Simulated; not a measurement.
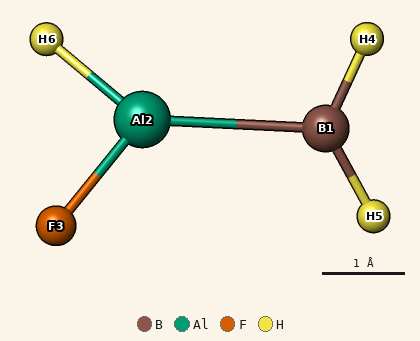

**Figure 1.** The input geometry (ball-and-stick view, seen on its broad side; atoms are numbered from 1 in the order of the input). Sticks mark near contacts.

# Molecular dynamics, with input and output: AlBH$_{3}$F (part 1 of 3)

AlBH$_{3}$F, SMILES [BH2][AlH][F], computed with RKS B3LYP/6-31G.

It belongs to a series of runs on one base structure; here: dynamics from the last frame of an earlier run. Figures and captions count atoms from 1; the log counts them from 0 in places.

Input
```yaml
crystal:
  periodic: [false, false, false]
  atoms:
    - { symbol: B, position_ang: [-0.835731, 0.590055, -0.799463] }
    - { symbol: Al, position_ang: [0.441607, -0.486733, 0.718251] }
    - { symbol: F, position_ang: [1.578741, -1.766575, 0.360483] }
    - { symbol: H, position_ang: [-1.072609, 1.74108, -0.44278] }
    - { symbol: H, position_ang: [-1.260315, -0.00113, -1.829734] }
    - { symbol: H, position_ang: [0.566478, -0.613067, 2.310198] }
basis:
  gaussian: { orbitals: "6-31G" }
hamiltonian:
  xc: b3lyp
md:
  timestep: 0.5
  n_steps: 150
  ensemble: nvt_nose_hoover
  temperature: 700.0
  initial_velocities: maxwell_boltzmann
  seed: 387219
```

Hardware: 1 thread of Intel Xeon @ 2.60GHz (Ice Lake), 24 GiB of memory available, shared host.

Launched with:
```bash
dft run input.yaml --threads 1 --pin off --max-ram 2048MiB --backend cpu --events-out ev --progress --plain --runs-dir out
```

Log
```
Engine: dft, x86_64-unknown-linux-gnu
Functional definition: B3LYP
  parameter a0 = 0.2
  parameter ax = 0.72
  parameter ac = 0.81
  exchange = (1 - a0 - ax)*slater_x + ax*b88_x + a0*exact_x
  correlation = (1 - ac)*vwn_rpa_c + ac*lyp_c
476 factors; integrals over basis functions are off by at most 2.5e-4 eV
mean field evaluation 1: about -10035.2427 eV, gradient 3.9e1 eV
mean field evaluation 2: about -10018.4262 eV, gradient 1.1e2 eV
mean field evaluation 4: about -10037.9609 eV, gradient 3.0e0 eV
mean field evaluation 8: about -10037.9871 eV, gradient 1.2e-2 eV
mean field -10037.98706802 eV, -368.8892207575 hartree, gradient 7.6e-5 eV, S^2 0.000000; 0 other end points of the search recorded, 0 dependent functions left out
the calculation of the forces begins
reference -10037.98732052 eV, -368.8892300369 hartree; 15, 15 occupied and 22, 22 virtual orbitals, 476 factors
md step     0: t =     0.00 fs  T =   700.0 K  F+E_penalty+E_count = -10037.98706802 eV  E_kin = 0.361928 eV  conserved = -10037.62514002 eV  (22 SCF iters)
these checks for a lower state are left out or cut short: starts, cluster_reference, orbital_swaps, neighbouring_geometries, increment
476 factors; integrals over basis functions are off by at most 2.4e-4 eV
mean field evaluation 16: about -10037.9800 eV, gradient 1.9e-2 eV
mean field -10037.97995370 eV, -368.8889593113 hartree, gradient 3.0e-5 eV, S^2 0.000000; 0 other end points of the search recorded, 0 dependent functions left out
the calculation of the forces begins
reference -10037.98020611 eV, -368.8889685872 hartree; 15, 15 occupied and 22, 22 virtual orbitals, 476 factors
md step     1: t =     0.50 fs  T =   686.2 K  F+E_penalty+E_count = -10037.97995370 eV  E_kin = 0.354794 eV  conserved = -10037.62515940 eV  (23 SCF iters)
[... from here on the SCF iterations and repeated set-up lines of each step are left out, up to the last step ...]
md step     2: t =     1.00 fs  T =   674.9 K  F+E_penalty+E_count = -10037.97415383 eV  E_kin = 0.348942 eV  conserved = -10037.62521226 eV  (23 SCF iters)
md step     3: t =     1.50 fs  T =   664.6 K  F+E_penalty+E_count = -10037.96889408 eV  E_kin = 0.343609 eV  conserved = -10037.62528610 eV  (23 SCF iters)
md step     4: t =     2.00 fs  T =   653.3 K  F+E_penalty+E_count = -10037.96313357 eV  E_kin = 0.337784 eV  conserved = -10037.62535269 eV  (22 SCF iters)
md step     5: t =     2.50 fs  T =   639.5 K  F+E_penalty+E_count = -10037.95600326 eV  E_kin = 0.330634 eV  conserved = -10037.62537520 eV  (22 SCF iters)
md step     6: t =     3.00 fs  T =   622.9 K  F+E_penalty+E_count = -10037.94736030 eV  E_kin = 0.322048 eV  conserved = -10037.62532310 eV  (23 SCF iters)
md step     7: t =     3.50 fs  T =   605.4 K  F+E_penalty+E_count = -10037.93821976 eV  E_kin = 0.313042 eV  conserved = -10037.62519434 eV  (23 SCF iters)
md step     8: t =     4.00 fs  T =   591.3 K  F+E_penalty+E_count = -10037.93074203 eV  E_kin = 0.305735 eV  conserved = -10037.62503108 eV  (23 SCF iters)
md step     9: t =     4.50 fs  T =   585.4 K  F+E_penalty+E_count = -10037.92755712 eV  E_kin = 0.302678 eV  conserved = -10037.62491303 eV  (23 SCF iters)
md step    10: t =     5.00 fs  T =   591.2 K  F+E_penalty+E_count = -10037.93055855 eV  E_kin = 0.305688 eV  conserved = -10037.62491715 eV  (23 SCF iters)
md step    11: t =     5.50 fs  T =   608.8 K  F+E_penalty+E_count = -10037.93977089 eV  E_kin = 0.314770 eV  conserved = -10037.62506329 eV  (23 SCF iters)
md step    12: t =     6.00 fs  T =   634.1 K  F+E_penalty+E_count = -10037.95308189 eV  E_kin = 0.327875 eV  conserved = -10037.62528648 eV  (23 SCF iters)
md step    13: t =     6.50 fs  T =   661.2 K  F+E_penalty+E_count = -10037.96721919 eV  E_kin = 0.341852 eV  conserved = -10037.62546743 eV  (23 SCF iters)
md step    14: t =     7.00 fs  T =   684.9 K  F+E_penalty+E_count = -10037.97950643 eV  E_kin = 0.354120 eV  conserved = -10037.62550851 eV  (23 SCF iters)
md step    15: t =     7.50 fs  T =   704.1 K  F+E_penalty+E_count = -10037.98929485 eV  E_kin = 0.364039 eV  conserved = -10037.62540044 eV  (23 SCF iters)
md step    16: t =     8.00 fs  T =   721.5 K  F+E_penalty+E_count = -10037.99810056 eV  E_kin = 0.373038 eV  conserved = -10037.62523065 eV  (23 SCF iters)
md step    17: t =     8.50 fs  T =   741.5 K  F+E_penalty+E_count = -10038.00833362 eV  E_kin = 0.383401 eV  conserved = -10037.62512416 eV  (23 SCF iters)
md step    18: t =     9.00 fs  T =   766.9 K  F+E_penalty+E_count = -10038.02147509 eV  E_kin = 0.396529 eV  conserved = -10037.62516042 eV  (23 SCF iters)
md step    19: t =     9.50 fs  T =   796.5 K  F+E_penalty+E_count = -10038.03690642 eV  E_kin = 0.411816 eV  conserved = -10037.62532727 eV  (22 SCF iters)
md step    20: t =    10.00 fs  T =   825.4 K  F+E_penalty+E_count = -10038.05206484 eV  E_kin = 0.426780 eV  conserved = -10037.62554097 eV  (23 SCF iters)
md step    21: t =    10.50 fs  T =   847.6 K  F+E_penalty+E_count = -10038.06365384 eV  E_kin = 0.438220 eV  conserved = -10037.62570711 eV  (23 SCF iters)
md step    22: t =    11.00 fs  T =   857.9 K  F+E_penalty+E_count = -10038.06904660 eV  E_kin = 0.443562 eV  conserved = -10037.62577049 eV  (23 SCF iters)
md step    23: t =    11.50 fs  T =   854.3 K  F+E_penalty+E_count = -10038.06713590 eV  E_kin = 0.441700 eV  conserved = -10037.62572952 eV  (22 SCF iters)
md step    24: t =    12.00 fs  T =   837.6 K  F+E_penalty+E_count = -10038.05839834 eV  E_kin = 0.433075 eV  conserved = -10037.62561942 eV  (23 SCF iters)
md step    25: t =    12.50 fs  T =   810.8 K  F+E_penalty+E_count = -10038.04439353 eV  E_kin = 0.419201 eV  conserved = -10037.62548684 eV  (23 SCF iters)
md step    26: t =    13.00 fs  T =   777.5 K  F+E_penalty+E_count = -10038.02706857 eV  E_kin = 0.401988 eV  conserved = -10037.62537072 eV  (23 SCF iters)
md step    27: t =    13.50 fs  T =   741.1 K  F+E_penalty+E_count = -10038.00816318 eV  E_kin = 0.383154 eV  conserved = -10037.62529289 eV  (23 SCF iters)
md step    28: t =    14.00 fs  T =   703.8 K  F+E_penalty+E_count = -10037.98886523 eV  E_kin = 0.363884 eV  conserved = -10037.62525724 eV  (23 SCF iters)
md step    29: t =    14.50 fs  T =   666.8 K  F+E_penalty+E_count = -10037.96974120 eV  E_kin = 0.344757 eV  conserved = -10037.62525254 eV  (22 SCF iters)
md step    30: t =    15.00 fs  T =   630.3 K  F+E_penalty+E_count = -10037.95089445 eV  E_kin = 0.325897 eV  conserved = -10037.62525975 eV  (23 SCF iters)
md step    31: t =    15.50 fs  T =   594.3 K  F+E_penalty+E_count = -10037.93225236 eV  E_kin = 0.307252 eV  conserved = -10037.62525940 eV  (24 SCF iters)
md step    32: t =    16.00 fs  T =   558.7 K  F+E_penalty+E_count = -10037.91385876 eV  E_kin = 0.288875 eV  conserved = -10037.62524071 eV  (23 SCF iters)
md step    33: t =    16.50 fs  T =   524.3 K  F+E_penalty+E_count = -10037.89603484 eV  E_kin = 0.271085 eV  conserved = -10037.62520843 eV  (23 SCF iters)
md step    34: t =    17.00 fs  T =   492.0 K  F+E_penalty+E_count = -10037.87931022 eV  E_kin = 0.254391 eV  conserved = -10037.62518248 eV  (23 SCF iters)
md step    35: t =    17.50 fs  T =   462.7 K  F+E_penalty+E_count = -10037.86413442 eV  E_kin = 0.239218 eV  conserved = -10037.62518718 eV  (23 SCF iters)
md step    36: t =    18.00 fs  T =   436.3 K  F+E_penalty+E_count = -10037.85053374 eV  E_kin = 0.225584 eV  conserved = -10037.62523237 eV  (23 SCF iters)
md step    37: t =    18.50 fs  T =   411.9 K  F+E_penalty+E_count = -10037.83799238 eV  E_kin = 0.212993 eV  conserved = -10037.62529639 eV  (24 SCF iters)
md step    38: t =    19.00 fs  T =   388.3 K  F+E_penalty+E_count = -10037.82579265 eV  E_kin = 0.200782 eV  conserved = -10037.62532639 eV  (23 SCF iters)
md step    39: t =    19.50 fs  T =   365.3 K  F+E_penalty+E_count = -10037.81379262 eV  E_kin = 0.188866 eV  conserved = -10037.62526362 eV  (22 SCF iters)
md step    40: t =    20.00 fs  T =   345.3 K  F+E_penalty+E_count = -10037.80325957 eV  E_kin = 0.178536 eV  conserved = -10037.62508497 eV  (22 SCF iters)
md step    41: t =    20.50 fs  T =   334.0 K  F+E_penalty+E_count = -10037.79714906 eV  E_kin = 0.172704 eV  conserved = -10037.62483510 eV  (22 SCF iters)
md step    42: t =    21.00 fs  T =   338.8 K  F+E_penalty+E_count = -10037.79937173 eV  E_kin = 0.175172 eV  conserved = -10037.62462223 eV  (22 SCF iters)
md step    43: t =    21.50 fs  T =   365.6 K  F+E_penalty+E_count = -10037.81315626 eV  E_kin = 0.189054 eV  conserved = -10037.62456354 eV  (24 SCF iters)
md step    44: t =    22.00 fs  T =   416.0 K  F+E_penalty+E_count = -10037.83931586 eV  E_kin = 0.215112 eV  conserved = -10037.62471313 eV  (23 SCF iters)
md step    45: t =    22.50 fs  T =   485.5 K  F+E_penalty+E_count = -10037.87546248 eV  E_kin = 0.251005 eV  conserved = -10037.62502595 eV  (23 SCF iters)
md step    46: t =    23.00 fs  T =   564.6 K  F+E_penalty+E_count = -10037.91668614 eV  E_kin = 0.291943 eV  conserved = -10037.62538640 eV  (23 SCF iters)
md step    47: t =    23.50 fs  T =   642.8 K  F+E_penalty+E_count = -10037.95728711 eV  E_kin = 0.332342 eV  conserved = -10037.62567590 eV  (23 SCF iters)
md step    48: t =    24.00 fs  T =   710.9 K  F+E_penalty+E_count = -10037.99257885 eV  E_kin = 0.367582 eV  conserved = -10037.62582792 eV  (23 SCF iters)
md step    49: t =    24.50 fs  T =   764.1 K  F+E_penalty+E_count = -10038.01994510 eV  E_kin = 0.395045 eV  conserved = -10037.62584032 eV  (23 SCF iters)
md step    50: t =    25.00 fs  T =   801.2 K  F+E_penalty+E_count = -10038.03893498 eV  E_kin = 0.414235 eV  conserved = -10037.62575453 eV  (22 SCF iters)
md step    51: t =    25.50 fs  T =   824.4 K  F+E_penalty+E_count = -10038.05067978 eV  E_kin = 0.426226 eV  conserved = -10037.62562484 eV  (23 SCF iters)
md step    52: t =    26.00 fs  T =   837.2 K  F+E_penalty+E_count = -10038.05707807 eV  E_kin = 0.432867 eV  conserved = -10037.62549683 eV  (22 SCF iters)
md step    53: t =    26.50 fs  T =   843.4 K  F+E_penalty+E_count = -10038.06009325 eV  E_kin = 0.436094 eV  conserved = -10037.62539636 eV  (22 SCF iters)
md step    54: t =    27.00 fs  T =   846.2 K  F+E_penalty+E_count = -10038.06133616 eV  E_kin = 0.437513 eV  conserved = -10037.62532894 eV  (22 SCF iters)
md step    55: t =    27.50 fs  T =   847.7 K  F+E_penalty+E_count = -10038.06195245 eV  E_kin = 0.438277 eV  conserved = -10037.62528541 eV  (22 SCF iters)
md step    56: t =    28.00 fs  T =   849.4 K  F+E_penalty+E_count = -10038.06273730 eV  E_kin = 0.439197 eV  conserved = -10037.62525039 eV  (23 SCF iters)
md step    57: t =    28.50 fs  T =   852.8 K  F+E_penalty+E_count = -10038.06434396 eV  E_kin = 0.440936 eV  conserved = -10037.62521341 eV  (22 SCF iters)
md step    58: t =    29.00 fs  T =   859.0 K  F+E_penalty+E_count = -10038.06741911 eV  E_kin = 0.444136 eV  conserved = -10037.62518033 eV  (23 SCF iters)
md step    59: t =    29.50 fs  T =   869.0 K  F+E_penalty+E_count = -10038.07250491 eV  E_kin = 0.449313 eV  conserved = -10037.62517596 eV  (23 SCF iters)
md step    60: t =    30.00 fs  T =   882.9 K  F+E_penalty+E_count = -10038.07965113 eV  E_kin = 0.456479 eV  conserved = -10037.62523973 eV  (23 SCF iters)
md step    61: t =    30.50 fs  T =   898.6 K  F+E_penalty+E_count = -10038.08784449 eV  E_kin = 0.464588 eV  conserved = -10037.62540276 eV  (22 SCF iters)
md step    62: t =    31.00 fs  T =   911.2 K  F+E_penalty+E_count = -10038.09458858 eV  E_kin = 0.471149 eV  conserved = -10037.62565921 eV  (23 SCF iters)
md step    63: t =    31.50 fs  T =   913.7 K  F+E_penalty+E_count = -10038.09606071 eV  E_kin = 0.472403 eV  conserved = -10037.62594490 eV  (23 SCF iters)
md step    64: t =    32.00 fs  T =   898.1 K  F+E_penalty+E_count = -10038.08813822 eV  E_kin = 0.464341 eV  conserved = -10037.62614342 eV  (23 SCF iters)
md step    65: t =    32.50 fs  T =   859.6 K  F+E_penalty+E_count = -10038.06817952 eV  E_kin = 0.444451 eV  conserved = -10037.62612635 eV  (22 SCF iters)
md step    66: t =    33.00 fs  T =   799.8 K  F+E_penalty+E_count = -10038.03691641 eV  E_kin = 0.413534 eV  conserved = -10037.62582438 eV  (23 SCF iters)
md step    67: t =    33.50 fs  T =   728.4 K  F+E_penalty+E_count = -10037.99940015 eV  E_kin = 0.376586 eV  conserved = -10037.62529389 eV  (23 SCF iters)
md step    68: t =    34.00 fs  T =   661.1 K  F+E_penalty+E_count = -10037.96403449 eV  E_kin = 0.341819 eV  conserved = -10037.62472962 eV  (23 SCF iters)
md step    69: t =    34.50 fs  T =   614.6 K  F+E_penalty+E_count = -10037.93958219 eV  E_kin = 0.317747 eV  conserved = -10037.62438041 eV  (22 SCF iters)
md step    70: t =    35.00 fs  T =   598.8 K  F+E_penalty+E_count = -10037.93142505 eV  E_kin = 0.309600 eV  conserved = -10037.62440309 eV  (23 SCF iters)
md step    71: t =    35.50 fs  T =   613.2 K  F+E_penalty+E_count = -10037.93921664 eV  E_kin = 0.317065 eV  conserved = -10037.62476391 eV  (23 SCF iters)
md step    72: t =    36.00 fs  T =   647.4 K  F+E_penalty+E_count = -10037.95735191 eV  E_kin = 0.334729 eV  conserved = -10037.62527245 eV  (23 SCF iters)
md step    73: t =    36.50 fs  T =   686.1 K  F+E_penalty+E_count = -10037.97777464 eV  E_kin = 0.354753 eV  conserved = -10037.62571341 eV  (23 SCF iters)
md step    74: t =    37.00 fs  T =   715.7 K  F+E_penalty+E_count = -10037.99324561 eV  E_kin = 0.370023 eV  conserved = -10037.62595794 eV  (23 SCF iters)
md step    75: t =    37.50 fs  T =   727.6 K  F+E_penalty+E_count = -10037.99940837 eV  E_kin = 0.376199 eV  conserved = -10037.62598959 eV  (22 SCF iters)
md step    76: t =    38.00 fs  T =   719.8 K  F+E_penalty+E_count = -10037.99519030 eV  E_kin = 0.372151 eV  conserved = -10037.62586444 eV  (22 SCF iters)
md step    77: t =    38.50 fs  T =   694.9 K  F+E_penalty+E_count = -10037.98206127 eV  E_kin = 0.359272 eV  conserved = -10037.62565751 eV  (23 SCF iters)
md step    78: t =    39.00 fs  T =   658.4 K  F+E_penalty+E_count = -10037.96292399 eV  E_kin = 0.340403 eV  conserved = -10037.62543024 eV  (22 SCF iters)
md step    79: t =    39.50 fs  T =   616.8 K  F+E_penalty+E_count = -10037.94115709 eV  E_kin = 0.318887 eV  conserved = -10037.62521970 eV  (22 SCF iters)
md step    80: t =    40.00 fs  T =   576.2 K  F+E_penalty+E_count = -10037.91999556 eV  E_kin = 0.297941 eV  conserved = -10037.62504361 eV  (22 SCF iters)
md step    81: t =    40.50 fs  T =   542.2 K  F+E_penalty+E_count = -10037.90220132 eV  E_kin = 0.280320 eV  conserved = -10037.62491030 eV  (22 SCF iters)
md step    82: t =    41.00 fs  T =   518.6 K  F+E_penalty+E_count = -10037.88989047 eV  E_kin = 0.268134 eV  conserved = -10037.62482582 eV  (22 SCF iters)
md step    83: t =    41.50 fs  T =   508.1 K  F+E_penalty+E_count = -10037.88439967 eV  E_kin = 0.262712 eV  conserved = -10037.62480019 eV  (22 SCF iters)
md step    84: t =    42.00 fs  T =   511.4 K  F+E_penalty+E_count = -10037.88612195 eV  E_kin = 0.264436 eV  conserved = -10037.62484488 eV  (24 SCF iters)
md step    85: t =    42.50 fs  T =   527.2 K  F+E_penalty+E_count = -10037.89433070 eV  E_kin = 0.272572 eV  conserved = -10037.62496841 eV  (23 SCF iters)
md step    86: t =    43.00 fs  T =   551.5 K  F+E_penalty+E_count = -10037.90706710 eV  E_kin = 0.285165 eV  conserved = -10037.62516829 eV  (23 SCF iters)
md step    87: t =    43.50 fs  T =   578.5 K  F+E_penalty+E_count = -10037.92120682 eV  E_kin = 0.299111 eV  conserved = -10037.62542403 eV  (22 SCF iters)
md step    88: t =    44.00 fs  T =   600.6 K  F+E_penalty+E_count = -10037.93281287 eV  E_kin = 0.310517 eV  conserved = -10037.62569226 eV  (22 SCF iters)
md step    89: t =    44.50 fs  T =   610.0 K  F+E_penalty+E_count = -10037.93783898 eV  E_kin = 0.315400 eV  conserved = -10037.62590735 eV  (22 SCF iters)
md step    90: t =    45.00 fs  T =   600.9 K  F+E_penalty+E_count = -10037.93316251 eV  E_kin = 0.310715 eV  conserved = -10037.62599035 eV  (22 SCF iters)
```

The B3LYP/6-31G dynamics run behind this (6 atoms in its input) took 2.4 min on one thread of Intel Xeon at 2.6 GHz (Ice Lake). The machine was shared, so the time is rough. The program was a development build.
